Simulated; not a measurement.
## Y2SOF2 (built on the sites of a database entry of YSF), mode at Γ of 124.4i cm⁻¹, pattern of space group no. 1: energy from the parent against largest atomic shift, fitted and tested on a withheld row

System: Y2SOF2 (built on the sites of a database entry of YSF), mode at Γ of 124.4i cm⁻¹, pattern of space group no. 1, 2 Y, 1 O, 1 S and 2 F in the cell. Cell as run: a = 3.465, b = 3.465, c = 7.101 Å, angles 90.0, 90.0, 90.0°, 6 atoms. From the study “Y2SOF2 (built on the sites of a database entry of YSF): a soft mode frozen in”.

Method: DFT PBEsol, scalar-relativistic, plane waves, PAW. Settings shared by all rows: cutoff 420 eV. Each path keeps the symmetry of its pattern, so a lower phase may lie along a pattern not tried. The starting cell was built on a prototype and not taken from a measurement, so the phase need not exist.

Computed values, one withheld:

```csv
largest atomic shift (Å),energy from the parent (meV/atom)
0,0.00
0.04,-0.22
0.08,?
0.14,-1.89
0.22,-1.44
0.32,10.35
```

**Question.** Fit the rows given and predict the energy from the parent at largest atomic shift = 0.08 Å.

**Law.** Measured from the parent, where it is zero, the energy is expanded in even powers of the amplitude, as for a mode whose two signs are alike. In symbols, E = c2 u² + c4 u⁴ + c6 u⁶, with energy from the parent in meV/atom.

**Fit.** Least squares on 4 rows gives c2 = -140.587, c4 = 2227.28 and c6 = 1295.89.

```csv
largest atomic shift (Å),computed,fit,computed − fit
0.04,-0.22,-0.219,-0.001
0.14,-1.89,-1.890,0.000
0.22,-1.44,-1.440,0.000
0.32,10.35,10.350,0.000
```

The quadratic term is negative, so the parent is unstable along this mode; the fit's minimum lies at u = 0.175 Å, 2.18 meV/atom down.

**Prediction.** At largest atomic shift = 0.08 Å the law predicts -0.808 meV/atom. The computed value is -0.81 meV/atom, within one unit of its last digit of the prediction. The row lies between fitted rows, so this is an interpolation.

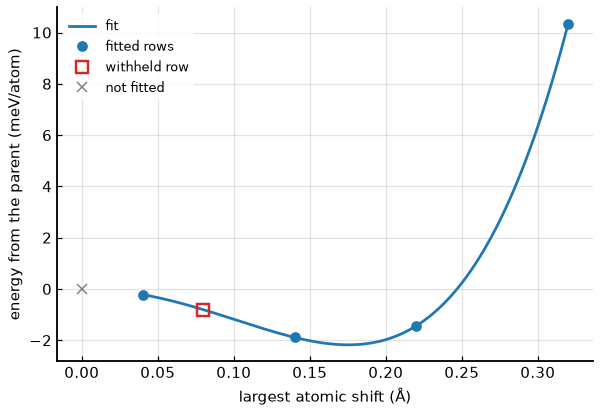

The rows, the fitted law and the withheld row.

Measured cost of this study's runs, whether or not they are used above (PBEsol, Y2SOF2, 6 atoms, cutoff 420 eV), all on 8 threads of Arm Neoverse V2, shared host:

| run | k-mesh | q-mesh | runs | wall time |
| --- | --- | --- | --- | --- |
| SCF | 6×6×4 | – | 1 | 1.1 s |
| cell relaxation | 6×6×4 | – | 2 | 13 to 15 s each |
| cell relaxation | 8×8×4 | – | 4 | 9.7 to 94 s each |
| DFPT phonons | 8×8×4 | – | 1 | 64 s |
| DFPT phonons | 8×8×4 | 2×2×1 | 1 | 74 s |
| SCF | 8×8×4 | – | 20 | 1.2 to 3 s each |
| DFPT phonons | 6×6×4 | – | 1 | 59 s |
| cell relaxation | 6×6×6 | – | 1 | 6.6 s |
| DFPT phonons | 6×6×6 | – | 1 | 2.3 min |

[Logs are printed without paths, hosts, clocks, repeated set-up lines and the standing remarks that a program may print on its own settings, such as how far it seeks lower states.]

[Hosts, paths, dates, database ids (printed as entryN), source tags and the programs' standing remarks are cut or masked in the printed files.]
